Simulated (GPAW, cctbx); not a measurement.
# What bonds do to a routine refinement of KCoF₃

KCoF₃ in the cubic space group Pm3̄m; a = 4.084 Å. X-ray intensities were simulated from a PBE density from GPAW (a 550 eV cutoff and 5 × 5 × 5 k-points), with known thermal motion and noise (60,000 counts for the strongest reflection, and 0.5 % on top), and then refined in cctbx with spherical atoms, as is usual. The goodness of fit tells how far the misfit exceeds the noise, for three ranges of the data; d is the spacing of the reflecting planes.

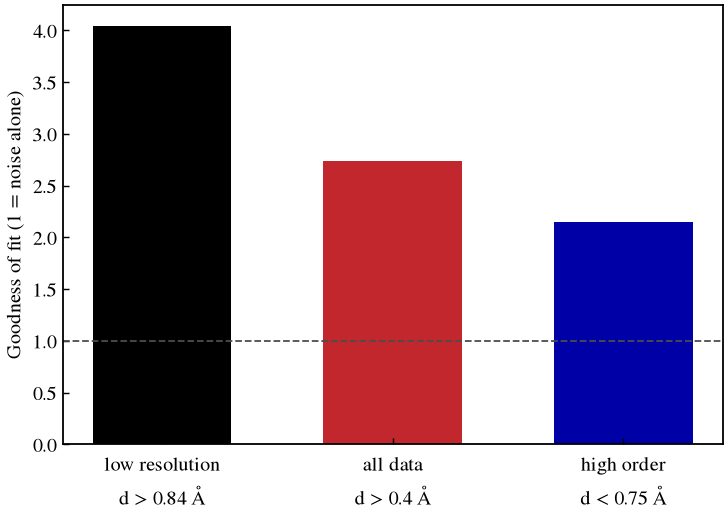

With the low-resolution data alone the goodness of fit is 4.0, with the high-order data 2.2. The misfit shrinks towards high angles but doesn't vanish. In all three fits the displacement parameters stay within 5 % or three standard uncertainties of the true ones.

| data | unique reflections | goodness of fit | R1 (%) |
| --- | --- | --- | --- |
| low resolution | 23 | 4.04 | 0.51 |
| all data | 150 | 2.73 | 0.69 |
| high order | 118 | 2.15 | 0.69 |

Run times and hardware (KCoF3), on shared hosts:

| program | run | level | atoms | k-mesh | cutoff | hardware | runs | wall time |
| --- | --- | --- | --- | --- | --- | --- | --- | --- |
| GPAW | SCF and density | PBE, spin-polarised | 5 | 5×5×5 | 550 eV | 4 MPI ranks of Intel Xeon Platinum 8581C at 2.10GHz (Emerald Rapids) | 1 | 10 s |
| cctbx | simulated reflections | – | – | – | – | 1 thread of Intel Xeon Platinum 8581C at 2.10GHz (Emerald Rapids) | 1 | 0.25 s |
| cctbx | refinement | – | – | – | – | 1 thread of Intel Xeon Platinum 8581C at 2.10GHz (Emerald Rapids) | 3 | 0.29 to 0.33 s each |

Each time is that of one step. Some steps read the files of earlier runs, which need not all be listed here.
